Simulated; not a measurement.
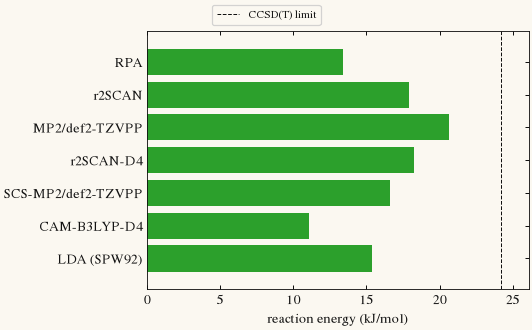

Electronic reaction energy of AlBrCl₂ ([Cl][Al]([Cl])[Br]) + H₂O (O) → AlHOCl₂ ([OH][Al]([Cl])[Cl]) + HBr (Br) (SMILES in brackets) at several levels (functionals in def2-TZVPP unless a basis is named), isolated molecules at PBE0-D4 triple-zeta geometries, minima by their frequencies, no zero-point or thermal terms. The line is frozen-core CCSD(T) at the basis limit (MP2 extrapolated from triple and quadruple zeta, plus CCSD(T) less MP2 in a smaller set). RPA holds a correlation term that converges slowly with the basis, so part of the distance to the limit is basis error. No dispersion term is added to r2SCAN. The distance of MP2/def2-TZVPP and SCS-MP2/def2-TZVPP to the limit includes basis error. The limit lies 7.3 kJ/mol from CCSD(T)/def2-TZVPP, so the line itself is uncertain by a part of that.

Q: Which level comes closest to the line (CCSD(T) limit), and which misses most?

A: Closest MP2/def2-TZVPP (20.7 kJ/mol), against 24.2 kJ/mol; farthest CAM-B3LYP-D4 (11.1 kJ/mol).

Q: What do zero-point energy and temperature add?

A: Zero-point change −7.3 kJ/mol; at 298.15 K and 1 bar the CCSD(T) limit plus thermal terms gives an enthalpy of reaction of 15.7 and a free energy of 16.0 kJ/mol (harmonic PBE0-D4 modes, ideal gas).

Known limits of this run: no scalar relativity up to krypton; outer-core shells are correlated without core-valence functions, which makes the correlated values less sure.
